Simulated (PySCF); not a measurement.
## Run report: C2H10Si2, geometry relaxation

C2H10Si2, SMILES C[SiH2][SiH2]C, computed with PBE0-D3(BJ)/def2-SVP geometry optimisation, gas phase (PySCF 2.14.0).

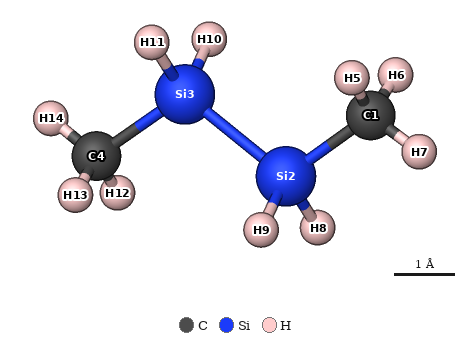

**Figure 1.** The input geometry (ball-and-stick view, seen at a tilt; atoms are numbered from 1 in the order of the input).

Results in brief:

- outcome: converged
- total energy: −660.643742 hartree
- dipole moment: 0.04 D
- point group: C2
- hardware: 1 CPU thread, shared host
- wall time: 25 s
- peak memory: 0.46 GiB

Input file:
```
{"job": {"xc": "PBE0", "basis": "def2-SVP", "d3": "d3bj", "grid": 1, "shake": 0.01, "kind": "geom"}, "charge": 0, "multiplicity": 1}
C     -2.506290     0.134770     0.279270
Si    -0.914900    -0.652570    -0.309650
Si     0.889080     0.646190     0.297250
C      2.558890    -0.157970    -0.282370
H     -2.651410     1.142420    -0.169010
H     -2.544900     0.277770     1.353230
H     -3.384300    -0.432680    -0.004850
H     -0.858650    -2.000950     0.255790
H     -1.023220    -0.835180    -1.743860
H      1.020930     0.838520     1.771350
H      0.865300     2.003580    -0.253770
H      2.655520    -1.146990     0.162930
H      2.509610    -0.265580    -1.368550
H      3.377200     0.433590     0.004470
```

The first line tells a small driver script what to run in PySCF; the rest is the geometry in Å.

Command:
```bash
OMP_NUM_THREADS=1 python <driver script> task.json out
```

Log:
```
step   0  E = -660.63551127  max force = 0.048103
step   1  E = -660.64307547  max force = 0.007046
step   2  E = -660.64365593  max force = 0.002305
step   3  E = -660.64373158  max force = 0.000581
step   4  E = -660.64374187  max force = 0.000259
optimisation converged
```

Trajectory as extended XYZ (Å, eV, eV/Å), 5 frames, from step=0 to step=4:
```
14
Properties=species:S:1:pos:R:3:forces:R:3 step=0 energy=-17976.80792
C    -2.5063    0.1348    0.2793   -0.1230   1.0174  -0.4216
Si   -0.9149   -0.6526   -0.3096   -0.6333   0.3399   0.5517
Si    0.8891    0.6462    0.2973    1.6964  -0.5755   0.1118
C     2.5589   -0.1580   -0.2824   -2.4736  -0.5405  -0.2324
H    -2.6514    1.1424   -0.1690    0.1804  -0.2721   0.0837
H    -2.5449    0.2778    1.3532    0.0988  -0.0202   0.6138
H    -3.3843   -0.4327   -0.0049   -0.4159  -0.5022  -0.1756
H    -0.8587   -2.0010    0.2558    0.2705  -0.6090   0.3345
H    -1.0232   -0.8352   -1.7439    0.1426  -0.0241  -0.9933
H     1.0209    0.8385    1.7713   -0.2692  -0.0832   0.1906
H     0.8653    2.0036   -0.2538   -0.2725   0.5585  -0.3511
H     2.6555   -1.1470    0.1629    0.0782  -0.3740   0.1236
H     2.5096   -0.2656   -1.3685    0.2125  -0.0378  -0.2706
H     3.3772    0.4336    0.0045    1.5080   1.1227   0.4348
14
Properties=species:S:1:pos:R:3:forces:R:3 step=1 energy=-17977.01375
C    -2.3693    0.4532    0.4454   -0.0700  -0.0555   0.0964
Si   -0.7984   -0.4083   -0.1376    0.2168  -0.1329  -0.1671
Si    1.1789    0.7540    0.3766   -0.1872   0.0562  -0.1616
C     2.7302   -0.0563   -0.3473    0.1803   0.3623   0.3125
H    -2.4501    1.4485   -0.0111    0.0038   0.0871  -0.0540
H    -2.3812    0.5830    1.5389    0.0350  -0.0259  -0.0156
H    -3.2643   -0.1242    0.1611    0.0654   0.0072   0.0063
H    -0.6671   -1.7807    0.4625   -0.1048   0.0335  -0.0270
H    -0.8402   -0.5812   -1.6334   -0.0438  -0.0219   0.0967
H     1.2514    0.8599    1.8698    0.1286   0.0229   0.0106
H     1.0385    2.1467   -0.1714    0.0573  -0.0153   0.0614
H     2.8633   -1.0716    0.0516    0.0281  -0.0451  -0.0056
H     2.6790   -0.1107   -1.4447   -0.0190   0.0134   0.0072
H     3.6181    0.5532   -0.0617   -0.2905  -0.2862  -0.1603
14
Properties=species:S:1:pos:R:3:forces:R:3 step=2 energy=-17977.02954
C    -2.3538    0.4488    0.4454   -0.0348   0.0491   0.0204
Si   -0.7903   -0.4154   -0.1514    0.0993  -0.0495  -0.0509
Si    1.1700    0.7683    0.3731   -0.1185   0.0230  -0.0211
C     2.7125   -0.0506   -0.3350    0.0746   0.0762   0.0912
H    -2.4357    1.4484   -0.0092   -0.0044  -0.0108   0.0071
H    -2.3516    0.5708    1.5392    0.0166  -0.0077  -0.0020
H    -3.2484   -0.1288    0.1661    0.0039  -0.0009   0.0016
H    -0.6845   -1.7870    0.4482   -0.0303   0.0015  -0.0074
H    -0.8494   -0.5907   -1.6415   -0.0055  -0.0118   0.0161
H     1.2744    0.8768    1.8654    0.0284   0.0194   0.0003
H     1.0458    2.1618   -0.1703    0.0100   0.0026   0.0261
H     2.8400   -1.0677    0.0649   -0.0056  -0.0109  -0.0181
H     2.6555   -0.1089   -1.4317    0.0011  -0.0163  -0.0181
H     3.6044    0.5396   -0.0645   -0.0348  -0.0641  -0.0453
14
Properties=species:S:1:pos:R:3:forces:R:3 step=3 energy=-17977.03160
C    -2.3472    0.4484    0.4480   -0.0021   0.0166  -0.0054
Si   -0.7865   -0.4185   -0.1595    0.0092  -0.0086  -0.0020
Si    1.1634    0.7764    0.3704   -0.0015  -0.0115   0.0018
C     2.7076   -0.0494   -0.3309   -0.0095   0.0090   0.0032
H    -2.4319    1.4494   -0.0022   -0.0032  -0.0026   0.0053
H    -2.3339    0.5651    1.5422    0.0076  -0.0028   0.0035
H    -3.2437   -0.1282    0.1738   -0.0053  -0.0008   0.0044
H    -0.6913   -1.7905    0.4395   -0.0007  -0.0024  -0.0003
H    -0.8512   -0.5956   -1.6478    0.0037  -0.0020  -0.0041
H     1.2770    0.8899    1.8620   -0.0058   0.0085  -0.0020
H     1.0432    2.1708   -0.1696   -0.0041   0.0027   0.0035
H     2.8279   -1.0673    0.0695   -0.0152  -0.0057  -0.0046
H     2.6496   -0.1142   -1.4279   -0.0030  -0.0119  -0.0050
H     3.6057    0.5290   -0.0690    0.0299   0.0116   0.0018
14
Properties=species:S:1:pos:R:3:forces:R:3 step=4 energy=-17977.03188
C    -2.3440    0.4490    0.4507    0.0029   0.0017  -0.0073
Si   -0.7854   -0.4193   -0.1623   -0.0098   0.0002   0.0026
Si    1.1619    0.7785    0.3681    0.0133  -0.0064   0.0034
C     2.7058   -0.0496   -0.3311   -0.0018   0.0030  -0.0076
H    -2.4303    1.4509    0.0031   -0.0007  -0.0009   0.0032
H    -2.3244    0.5632    1.5451    0.0036  -0.0005   0.0023
H    -3.2424   -0.1265    0.1804   -0.0029   0.0010   0.0048
H    -0.6913   -1.7915    0.4362    0.0031  -0.0011   0.0004
H    -0.8513   -0.5965   -1.6507    0.0024   0.0010  -0.0021
H     1.2745    0.8952    1.8596   -0.0073   0.0032  -0.0004
H     1.0407    2.1729   -0.1716   -0.0048   0.0009  -0.0024
H     2.8207   -1.0677    0.0707   -0.0076  -0.0020  -0.0005
H     2.6469   -0.1182   -1.4280   -0.0030  -0.0052   0.0005
H     3.6075    0.5251   -0.0715    0.0126   0.0053   0.0030
```

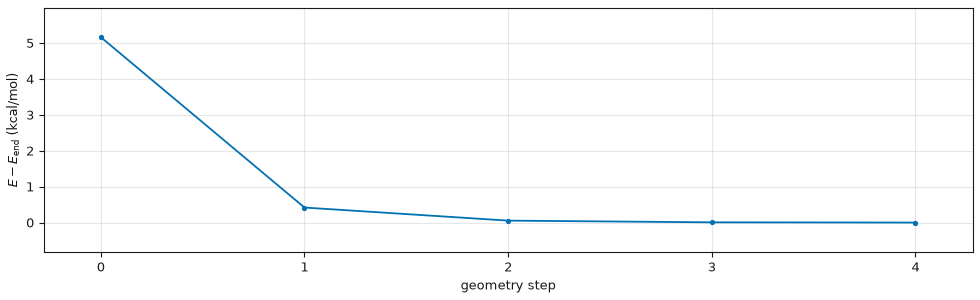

**Figure 2.** Progress of the relaxation, step by step (steps are counted from 0).

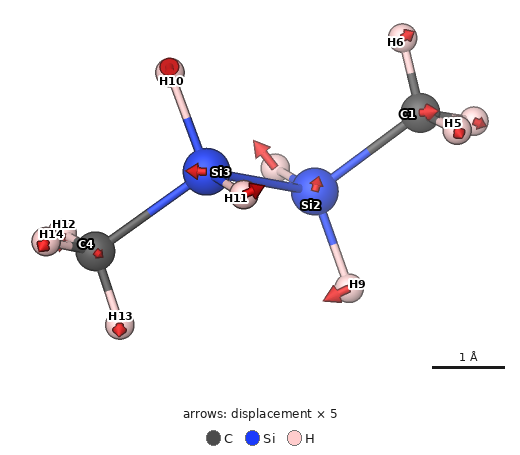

**Figure 3.** The starting structure with the displacements as red arrows, magnified 5 times (ball-and-stick view, seen at a tilt). The two geometries are laid on each other by the best rigid fit. Over 4 geometry steps the energy falls by 5.16 kcal/mol. The largest force component goes from 2.5 to 0.013 eV/Å. The atom that moves furthest after the best rigid fit is H8 (0.10 Å). Largest moves by element: H 0.10 Å, Si 0.06 Å, C 0.06 Å. Among the contacts that change: Si3–C4 1.942 → 1.886 Å, C4–H14 1.050 → 1.100 Å, Si2–H9 1.450 → 1.500 Å, Si2–Si3 2.304 → 2.347 Å. Among the angles that change: Si2–Si3–H10 113.7° → 109.1°, C4–Si3–H10 105.8° → 109.9°, Si3–Si2–H8 112.8° → 108.9°. (Atoms are counted from 1 in the order of the input.)

Hardware: one thread of Arm Neoverse V1. The machine was shared with other jobs.
